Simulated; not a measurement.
# Where Na sits on Ir(111)

Na atoms on one face of an Ir(111) slab of four planes, one for every four atoms of the outermost plane. The atoms were relaxed with PBE. Deeper planes are drawn paler.

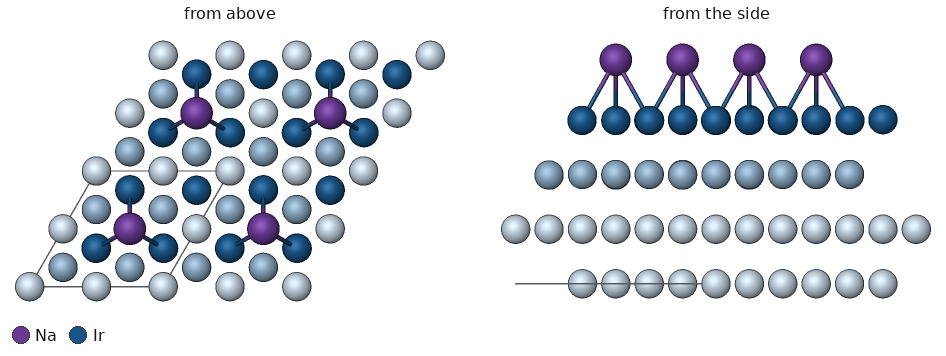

Each Na sits in a hollow between three atoms, 2.46 Å above the outermost plane of Ir, with Na–Ir distances of 2.93 Å. No atom of the second plane lies below it, which makes it the fcc hollow. Whether another site would be lower in energy isn't told by this run.

Measured cost: 2.3 min on 4 threads of Arm Neoverse V1, shared host (relaxation of atoms and DOS, PBE, NaIr16, 17 atoms, k-mesh 6×6×1, cutoff 420 eV).
